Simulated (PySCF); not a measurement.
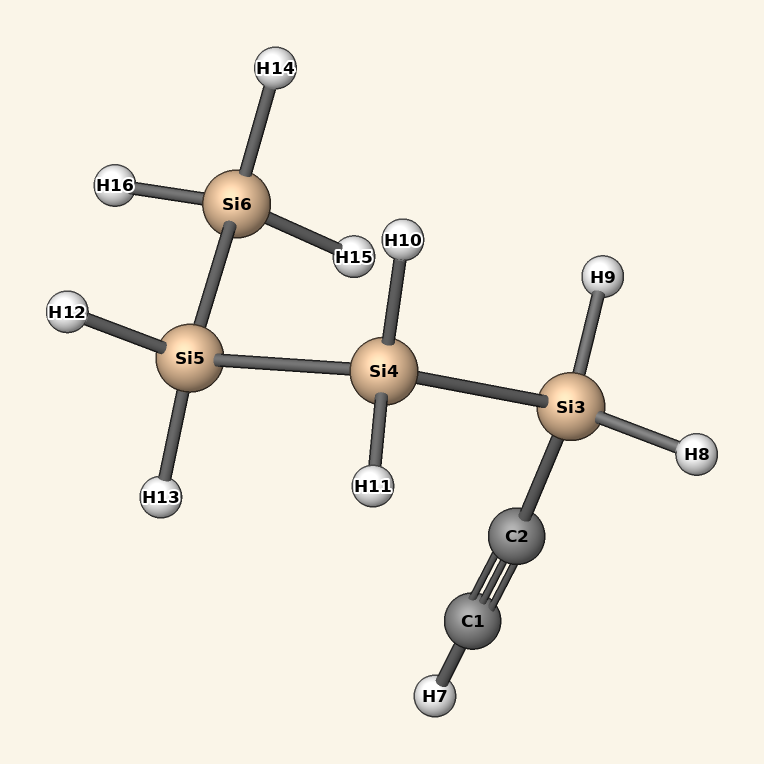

The questions are on isotropic NMR shieldings of the Si atoms. The geometry was computed by an optimisation with PBE0-D3(BJ)/def2-SVP. No frequency run is at hand to confirm it as a minimum. Level of theory: GIAO B97-2/pcSseg-1 NMR shielding, non-relativistic, gas phase (PySCF 2.14.0).

Give the isotropic NMR shieldings of the Si atoms atom by atom.

```csv
atom,σ (ppm)
Si3,448.4
Si4,465.9
Si5,467.9
Si6,458.9
```

Timing: the B97-2/pcSseg-1 NMR shielding run behind this (16 atoms in its input) took 23 s of wall time on one thread (processor not recorded).
